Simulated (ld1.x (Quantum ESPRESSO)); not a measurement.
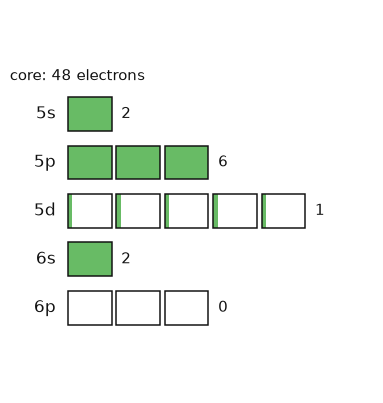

Fig. 1: The valence shells of the reference configuration: a box for each of the 2l + 1 orbitals, shaded by the share of the shell that is filled, with the electron count at the right.

## Run report: Pr, pseudopotential generation

System: praseodymium (Pr, Z = 59), core [Kr] 4d10 4f2, reference valence 5s2 5p6 5d1 6s2 6p0, valence charge 11.
Method: ultrasoft potential, PBE, scalar-relativistic, made with ld1.x (Quantum ESPRESSO) 7.5.

Input file:
```
 &input
   title='Pr', zed=59., rel=1, dft='PBE', iswitch=3,
   config='[Xe] 4f2 5d1 5f-2 6s2 6p0',
   nld=4, rlderiv=3.10, eminld=-5.0, emaxld=5.0, deld=0.02
 /
 &inputp
   pseudotype=3, tm=.true., lloc=-1, rcloc=2.75,
   nlcc=.false.,
   file_pseudopw='Pr.UPF', file_wfcaegen='ae.wfc', file_wfcncgen='nc.wfc', file_beta='beta', file_chi='chi', file_wfcusgen='us.wfc'
 /
8
5S  1  0   2.00   0.00  1.90  2.05  0.0
6S  2  0   2.00   0.00  1.90  2.05  0.0
5P  2  1   6.00   0.00  2.25  2.85  0.0
6P  3  1   0.00   0.00  2.25  2.85  0.0
5D  3  2   1.00   0.00  2.25  2.85  0.0
5D  3  2   0.00   2.60  2.25  2.85  0.0
5F  4  3  -2.00   0.50  2.25  2.60  0.0
5F  4  3  -2.00   2.85  2.25  2.60  0.0
 &test
   configts(1)='5s2 5p6 5d1 6s2 6p0'
 /
```

Launched with:
```bash
ld1.x < Pr.in > Pr.out
```

Log:
```
     Program LD1 v.7.5
     --------------------------- All-electron run ----------------------------

     Pr
     scalar relativistic calculation

     atomic number is 59.00
     dft =PBE   lsd =0 sic =0 latt =0  beta=0.20 tr2=1.0E-14
     Exchange-correlation= PBE
                           (   1   4   3   4   0   0   0)
     mesh =1255 r(mesh) =  99.23220 a.u. xmin = -7.00 dx = 0.01250
     1 Ry =  13.60569312 eV, c = 137.03599908

     n l     nl                  e(Ry)          e(Ha)          e(eV)
     1 0     1S 1( 2.00)     -3073.9683     -1536.9842    -41823.4695
     2 0     2S 1( 2.00)      -494.9273      -247.4636     -6733.8284
     2 1     2P 1( 6.00)      -442.8682      -221.4341     -6025.5284
     3 0     3S 1( 2.00)      -107.2161       -53.6080     -1458.7493
     3 1     3P 1( 6.00)       -90.7309       -45.3654     -1234.4562
     4 0     4S 1( 2.00)       -21.7085       -10.8542      -295.3588
     4 1     4P 1( 6.00)       -16.3116        -8.1558      -221.9301
     3 2     3D 1(10.00)       -67.5931       -33.7966      -919.6515
     5 0     5S 1( 2.00)        -3.0993        -1.5496       -42.1678
     5 1     5P 1( 6.00)        -1.7619        -0.8810       -23.9724
     4 2     4D 1(10.00)        -8.5902        -4.2951      -116.8757
     4 3     4F 1( 2.00)        -0.4568        -0.2284        -6.2157
     5 2     5D 1( 1.00)        -0.2205        -0.1102        -2.9999
     6 0     6S 1( 2.00)        -0.2798        -0.1399        -3.8070
     6 1     6P 1( 0.00)        -0.0988        -0.0494        -1.3448

     final scf error:  9.4E-15 reached in  36 iterations

     Etot =  -18474.584738 Ry,   -9237.292369 Ha, -251359.530519 eV

     Ekin =   19622.749488 Ry,    9811.374744 Ha,  266981.107767 eV
     Encl =  -44797.600851 Ry,  -22398.800426 Ha, -609502.409832 eV
     Eh   =    7131.139423 Ry,    3565.569712 Ha,   97024.094613 eV
     Exc  =    -430.872798 Ry,    -215.436399 Ha,   -5862.323068 eV

     normalization and overlap integrals

     s(1S/1S) =  1.000000  <r> =   0.0241  <r2> =    0.0008  r(max) =   0.0153
     s(2S/2S) =  1.000000  <r> =   0.1031  <r2> =    0.0125  r(max) =   0.0872
     s(2P/2P) =  1.000000  <r> =   0.0906  <r2> =    0.0100  r(max) =   0.0705
     s(3S/3S) =  1.000000  <r> =   0.2724  <r2> =    0.0847  r(max) =   0.2491
     s(3P/3P) =  1.000000  <r> =   0.2705  <r2> =    0.0848  r(max) =   0.2429
     s(4S/4S) =  1.000000  <r> =   0.6214  <r2> =    0.4355  r(max) =   0.5755
     s(4P/4P) =  1.000000  <r> =   0.6577  <r2> =    0.4916  r(max) =   0.6050
     s(3D/3D) =  1.000000  <r> =   0.2475  <r2> =    0.0722  r(max) =   0.2014
     s(5S/5S) =  1.000000  <r> =   1.4815  <r2> =    2.4656  r(max) =   1.3297
     s(5P/5P) =  1.000000  <r> =   1.7199  <r2> =    3.3545  r(max) =   1.5068
     s(4D/4D) =  1.000000  <r> =   0.7229  <r2> =    0.6059  r(max) =   0.6360
     s(4F/4F) =  1.000000  <r> =   1.0472  <r2> =    1.4535  r(max) =   0.6770
     s(5D/5D) =  1.000000  <r> =   2.9168  <r2> =   10.3432  r(max) =   2.1116
     s(6S/6S) =  1.000000  <r> =   4.2800  <r2> =   20.7596  r(max) =   3.6600
     s(6P/6P) =  1.000000  <r> =   5.8665  <r2> =   39.5282  r(max) =   4.8185

     ------------------------ End of All-electron run ------------------------

     --------------------- Generating US pseudopotential ---------------------

      Generating local potential from pseudized AE potential:
      Matching radius rcloc =   2.7500

      Local pseudo, rcloc= 2.780 Estimated cut-off energy=     3.23 Ry

      Wfc   5S  rcut= 1.911  Using Troullier-Martins method
      Wfc-us  5S rcutus= 2.059  Estimated cut-off energy=    12.53 Ry

      Wfc   6S  rcut= 1.911  Using Troullier-Martins method
      Wfc-us  6S rcutus= 2.059  Estimated cut-off energy=    23.70 Ry

      Wfc   5P  rcut= 2.276  Using Troullier-Martins method
      Wfc-us  5P rcutus= 2.850  Estimated cut-off energy=    10.64 Ry

      Wfc   6P  rcut= 2.276  Using Troullier-Martins method
      Wfc-us  6P rcutus= 2.850  Estimated cut-off energy=    19.79 Ry

      Wfc   5D  rcut= 2.276  Using Troullier-Martins method
      Wfc-us  5D rcutus= 2.850  Estimated cut-off energy=    14.04 Ry

      Wfc   5D  rcut= 2.276  Using Troullier-Martins method
      Wfc-us  5D rcutus= 2.850  Estimated cut-off energy=    12.39 Ry

      Wfc   5F  rcut= 2.276  Using Troullier-Martins method
      Wfc-us  5F rcutus= 2.579  Estimated cut-off energy=    21.08 Ry

      Wfc   5F  rcut= 2.276  Using Troullier-Martins method
      Wfc-us  5F rcutus= 2.579  Estimated cut-off energy=    24.97 Ry

     ------------------- End of pseudopotential generation -------------------

     --------------------------- All-electron run ----------------------------

     Pr
     scalar relativistic calculation

     atomic number is 59.00
     dft =PBE   lsd =0 sic =0 latt =0  beta=0.20 tr2=1.0E-14
     Exchange-correlation= PBE
                           (   1   4   3   4   0   0   0)
     mesh =1255 r(mesh) =  99.23220 a.u. xmin = -7.00 dx = 0.01250
     1 Ry =  13.60569312 eV, c = 137.03599908

     n l     nl                  e(Ry)          e(Ha)          e(eV)
     1 0     1S 1( 2.00)     -3073.9683     -1536.9842    -41823.4695
     2 0     2S 1( 2.00)      -494.9273      -247.4636     -6733.8284
     2 1     2P 1( 6.00)      -442.8682      -221.4341     -6025.5284
     3 0     3S 1( 2.00)      -107.2161       -53.6080     -1458.7493
     3 1     3P 1( 6.00)       -90.7309       -45.3654     -1234.4562
     4 0     4S 1( 2.00)       -21.7085       -10.8542      -295.3588
     4 1     4P 1( 6.00)       -16.3116        -8.1558      -221.9301
     3 2     3D 1(10.00)       -67.5931       -33.7966      -919.6515
     5 0     5S 1( 2.00)        -3.0993        -1.5496       -42.1678
     5 1     5P 1( 6.00)        -1.7619        -0.8810       -23.9724
     4 2     4D 1(10.00)        -8.5902        -4.2951      -116.8757
     4 3     4F 1( 2.00)        -0.4568        -0.2284        -6.2157
     5 2     5D 1( 1.00)        -0.2205        -0.1102        -2.9999
     6 0     6S 1( 2.00)        -0.2798        -0.1399        -3.8070
     6 1     6P 1( 0.00)        -0.0988        -0.0494        -1.3448

     final scf error:  9.4E-15 reached in  36 iterations

     Etot =  -18474.584738 Ry,   -9237.292369 Ha, -251359.530519 eV

     Ekin =   19622.749488 Ry,    9811.374744 Ha,  266981.107767 eV
     Encl =  -44797.600851 Ry,  -22398.800426 Ha, -609502.409832 eV
     Eh   =    7131.139423 Ry,    3565.569712 Ha,   97024.094613 eV
     Exc  =    -430.872798 Ry,    -215.436399 Ha,   -5862.323068 eV

     normalization and overlap integrals

     s(1S/1S) =  1.000000  <r> =   0.0241  <r2> =    0.0008  r(max) =   0.0153
     s(2S/2S) =  1.000000  <r> =   0.1031  <r2> =    0.0125  r(max) =   0.0872
     s(2P/2P) =  1.000000  <r> =   0.0906  <r2> =    0.0100  r(max) =   0.0705
     s(3S/3S) =  1.000000  <r> =   0.2724  <r2> =    0.0847  r(max) =   0.2491
     s(3P/3P) =  1.000000  <r> =   0.2705  <r2> =    0.0848  r(max) =   0.2429
     s(4S/4S) =  1.000000  <r> =   0.6214  <r2> =    0.4355  r(max) =   0.5755
     s(4P/4P) =  1.000000  <r> =   0.6577  <r2> =    0.4916  r(max) =   0.6050
     s(3D/3D) =  1.000000  <r> =   0.2475  <r2> =    0.0722  r(max) =   0.2014
     s(5S/5S) =  1.000000  <r> =   1.4815  <r2> =    2.4656  r(max) =   1.3297
     s(5P/5P) =  1.000000  <r> =   1.7199  <r2> =    3.3545  r(max) =   1.5068
     s(4D/4D) =  1.000000  <r> =   0.7229  <r2> =    0.6059  r(max) =   0.6360
     s(4F/4F) =  1.000000  <r> =   1.0472  <r2> =    1.4535  r(max) =   0.6770
     s(5D/5D) =  1.000000  <r> =   2.9168  <r2> =   10.3432  r(max) =   2.1116
     s(6S/6S) =  1.000000  <r> =   4.2800  <r2> =   20.7596  r(max) =   3.6600
     s(6P/6P) =  1.000000  <r> =   5.8665  <r2> =   39.5282  r(max) =   4.8185

     ------------------------ End of All-electron run ------------------------

     Computing logarithmic derivative in   3.09173

 %%%%%%%%%%%%%%%%%%%%%%%%%%%%%%%%%%%%%%%%%%%%%%%%%%%%%%%%%%%%%%%%%%%%%%%%%%%%%%
     Error in routine chargeps (1):
     negative rho
 %%%%%%%%%%%%%%%%%%%%%%%%%%%%%%%%%%%%%%%%%%%%%%%%%%%%%%%%%%%%%%%%%%%%%%%%%%%%%%

     stopping ...
```

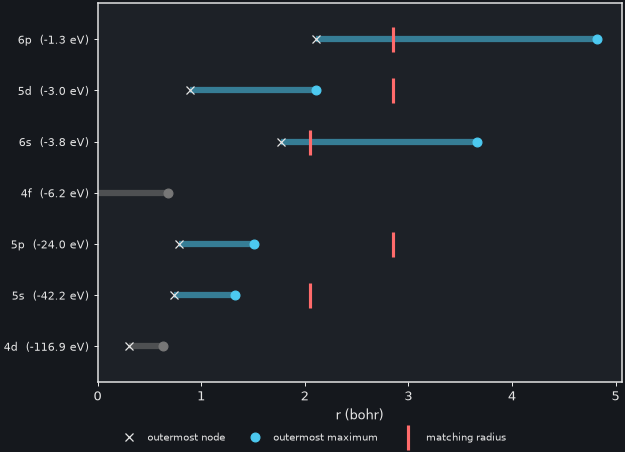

Fig. 2: Outer shells of the all-electron reference atom: each bar runs from the outermost node (or the nucleus) to the outermost maximum of u(r); the tick is the radius chosen for the pseudo-wave. Shells without a tick have no pseudo-wave of their own. Levels, nodes and maxima are from ld1.x, scalar-relativistic.

- Radii against the shells: 5s: 2.05 bohr, outside the maximum; 5p: 2.85 bohr, outside the maximum; 6s: 2.05 bohr, between node and maximum; 5d: 2.85 bohr, outside the maximum; 6p: 2.85 bohr, between node and maximum.

Outcome:

```tsv
quantity	value
outcome	ended with an error
hardware	1 CPU thread, shared host
wall time	0.89 s
```

Diagnosis:

The generator stopped with the message “chargeps: negative rho”. In words: the spherical valence density built from the smooth waves and the augmentation charge turned negative at some radius. The open f shell is frozen into the core, so the potential fits one valence alone and carries no f magnetism.
